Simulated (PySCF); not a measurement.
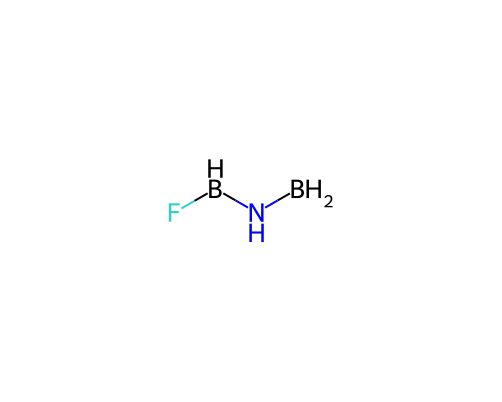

Structural formula above. Computed geometry: PBE0-D3(BJ)/def2-SVP optimisation. No frequency run is at hand to confirm it as a minimum.

What does the molecule look like in three dimensions?

Formula B2FH4N. Its SMILES string is `BNBF`. It has no ring. Among its groups: B–H bond. The point group is Cs. All atoms lie on one plane. Coordination: 2 B trigonal planar; 1 N trigonal planar.

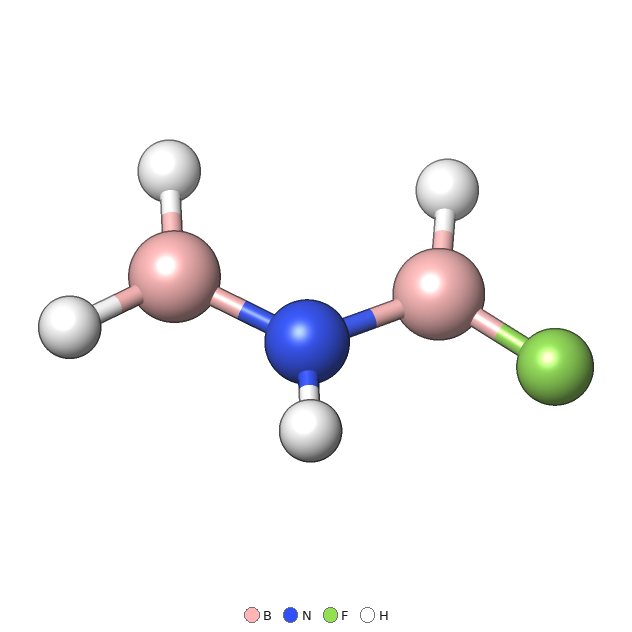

Time and hardware: the PBE0-D3(BJ)/def2-SVP geometry optimisation behind this (8 atoms in its input) needed 39 s (wall time) on one thread (processor not recorded).
